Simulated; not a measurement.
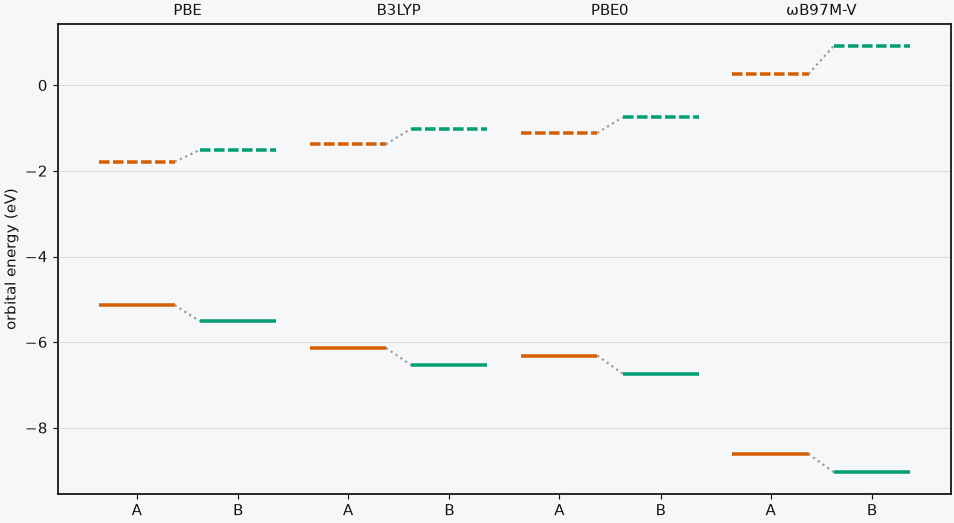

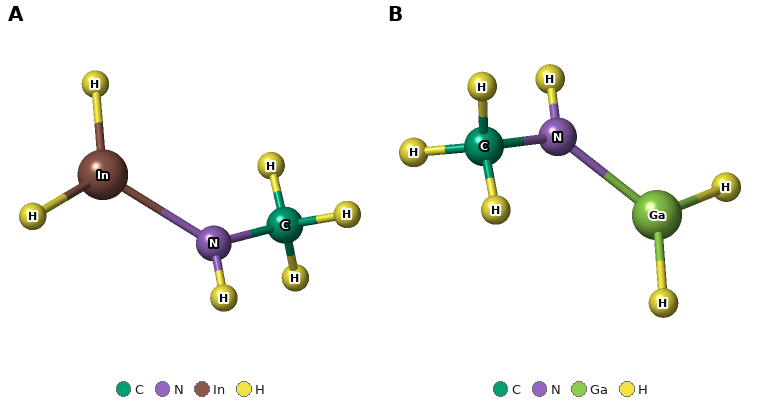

One change: A, CH₆InN (SMILES C[NH][InH2]), becomes B, CH₆GaN (SMILES C[NH][GaH2]). InH₂ on N is replaced by GaH₂. HOMO (solid) and LUMO (dashed) computed in def2-TZVPP at PBE0-D4/def2-TZVP geometries, both minima by their frequencies, gas phase. Empty levels above zero depend strongly on the basis.

Q: What does the change do to HOMO and LUMO?

A: PBE: the HOMO falls by 0.38 eV, the LUMO rises by 0.28 eV, and the separation goes from 3.34 to 4.01 eV. B3LYP: the HOMO falls by 0.41 eV, the LUMO rises by 0.37 eV, and the separation goes from 4.75 to 5.53 eV. PBE0: the HOMO falls by 0.42 eV, the LUMO rises by 0.37 eV, and the separation goes from 5.20 to 5.99 eV. ωB97M-V: the HOMO falls by 0.44 eV, the LUMO rises by 0.66 eV, and the separation goes from 8.87 to 9.97 eV.

Q: Do the functionals agree on the effect?

A: They agree on the direction for both levels; the HOMO shift lies between −0.44 and −0.38 eV and the LUMO shift between 0.28 and 0.66 eV, while the separations themselves differ by up to 6.0 eV between functionals.

Note: core potentials past krypton; spin-orbit coupling is left out, and with In it can shift these values.
